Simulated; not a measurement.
# Which axis? Three views of CdO

CdO (space group P6₃mc, No. 186); a = 3.584 Å and c = 5.564 Å. The picture shows the structure after relaxing cell and atoms with LDA.

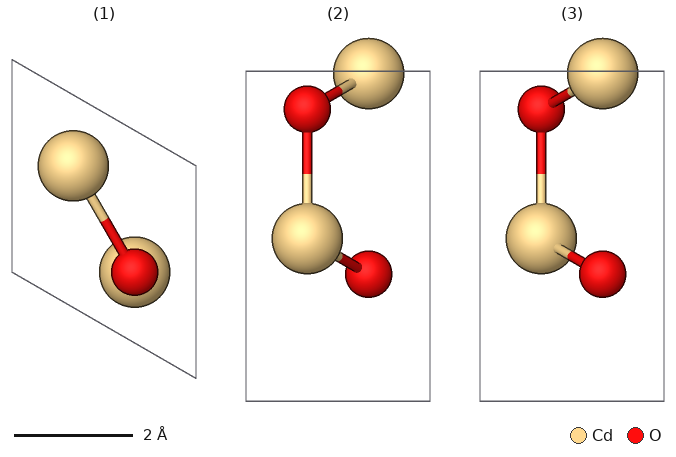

**Which panel looks down c?** Panel (1). Down c the outline of a hexagonal cell is a rhombus with angles of 60° and 120°, 3.58 Å on a side. The other two show rectangles of 3.10 by 5.56 Å, since a and b make an angle of 120° and so one of them is seen foreshortened.

Atoms that lie behind one another merge in such a view: the 4 balls drawn show at 4 places down a, 4 places down b and 2 places down c.

The structure was constructed for the calculation and doesn't come from an experiment.

Run time: 31 s on 4 threads of Arm Neoverse V2, shared host (cell relaxation, LDA, CdO, 8 atoms, k-mesh 8×5×5, cutoff 420 eV).
